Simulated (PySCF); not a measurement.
## Single-point calculation, with input and output: SiCl$_{3}$

SiCl$_{3}$, multiplicity 4, computed with SCS-MP2/aug-cc-pVDZ, UHF (PySCF 2.14.0).

The geometry is that of the parent species in another charge or spin state. The geometry comes from this level: PBE0-D4/def2-TZVP.

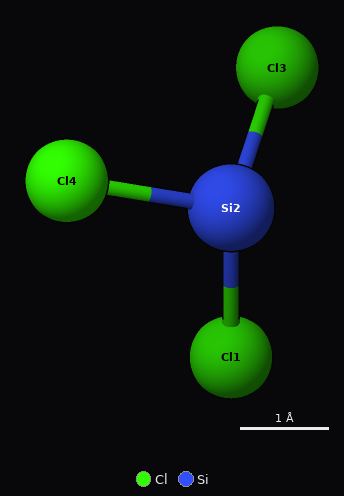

The input geometry (ball-and-stick view, seen at a tilt; atoms are numbered from 1 in the order of the input). Bond lengths as drawn: Cl–Si 2.04 Å.

Key numbers:

- outcome: converged
- total energy: −1667.750635 hartree
- SCF energy: −1667.239813 hartree
- correlation energy: −0.510821 hartree
- basis functions: 108
- ⟨S²⟩: 3.797
- hardware: 1 thread of Arm Neoverse V1, 24 GiB of memory available, shared host
- wall time: 8.7 s
- peak memory: 0.3 GiB

The input (job.py):
```python
from pyscf import gto, scf, mp

mol = gto.Mole()
mol.atom = '''
Cl    -2.881454    -1.117962     1.946607
Si     0.219397     0.735859     0.586949
Cl     3.202519    -1.707934     0.413850
Cl    -0.540462     2.089848    -2.947406
'''
mol.basis = 'aug-cc-pvdz'
mol.spin = 3
mol.unit = 'bohr'
mol.max_memory = 1860
mol.verbose = 3
mol.build()

myscf = scf.UHF(mol)
myscf.conv_tol = 1e-10
myscf.kernel()
if not myscf.converged:
    myscf = myscf.newton().run(myscf.mo_coeff, myscf.mo_occ)

pt = mp.MP2(myscf, frozen=20).run()
etot = myscf.e_tot + 1.2 * pt.e_corr_os + pt.e_corr_ss / 3
print('E(%s) = %.9f' % ('SCS-MP2', etot))
```

Command:
```bash
OMP_NUM_THREADS=1 python job.py
```

Output:
```
[file] SyntaxWarning: invalid escape sequence '\W'
  S = {(paw_set(r)[0], bool(re.search(r"spin_orbit\W+true|paw_fr", str((r.get("files") or {}).get("input") or "")) or re.search("(?i)spin.orbit\W+(value\W+)?(true|yes)|value\W+spin-orbit", json.dumps(r.get("inputs"), default=str)))) for r in records}

WARN: HOMO 0.0497172596537971 >= LUMO -0.42899621432387

WARN: HOMO -0.119509588846865 >= LUMO -0.326264639776148

WARN: HOMO -0.0968031771474702 >= LUMO -0.266020668612217

WARN: HOMO -0.112365798232428 >= LUMO -0.234724505717732

WARN: HOMO -0.123553518151218 >= LUMO -0.224531937226292

WARN: HOMO -0.138564517711297 >= LUMO -0.210723466209464

WARN: HOMO -0.151486661371193 >= LUMO -0.201964746147857

WARN: HOMO -0.144659311129041 >= LUMO -0.204536487924738

WARN: HOMO -0.15005187511532 >= LUMO -0.201821964952703

WARN: HOMO -0.14883164406121 >= LUMO -0.202514263866398

WARN: HOMO -0.149365010744914 >= LUMO -0.202154152598454

WARN: HOMO -0.149295958372305 >= LUMO -0.202170710624936

WARN: HOMO -0.149515654554607 >= LUMO -0.202080288172449

WARN: HOMO -0.14932145565 >= LUMO -0.202139319330098

WARN: HOMO -0.149288992247449 >= LUMO -0.202132592006003

WARN: HOMO -0.149296096867539 >= LUMO -0.202135756150492

WARN: HOMO -0.149288351705105 >= LUMO -0.202143287356657

WARN: HOMO -0.149287668140543 >= LUMO -0.202144326219373

WARN: HOMO -0.149288618801074 >= LUMO -0.202143721584098

WARN: HOMO -0.149287164289748 >= LUMO -0.202145251412201

WARN: HOMO -0.149286323882107 >= LUMO -0.202146831975984

WARN: HOMO -0.149286458514981 >= LUMO -0.202146800463549

WARN: HOMO -0.149286438146082 >= LUMO -0.202146616413212

WARN: HOMO -0.149286476863722 >= LUMO -0.202146616534852

converged SCF energy = -1667.2398132994  <S^2> = 3.7966749  2S+1 = 4.0232698
E(UMP2) = -1667.77769218354  E_corr = -0.537878884137167
E(SCS-UMP2) = -1667.7506346712  E_corr = -0.510821371802678
E(SCS-MP2) = -1667.750634671
```
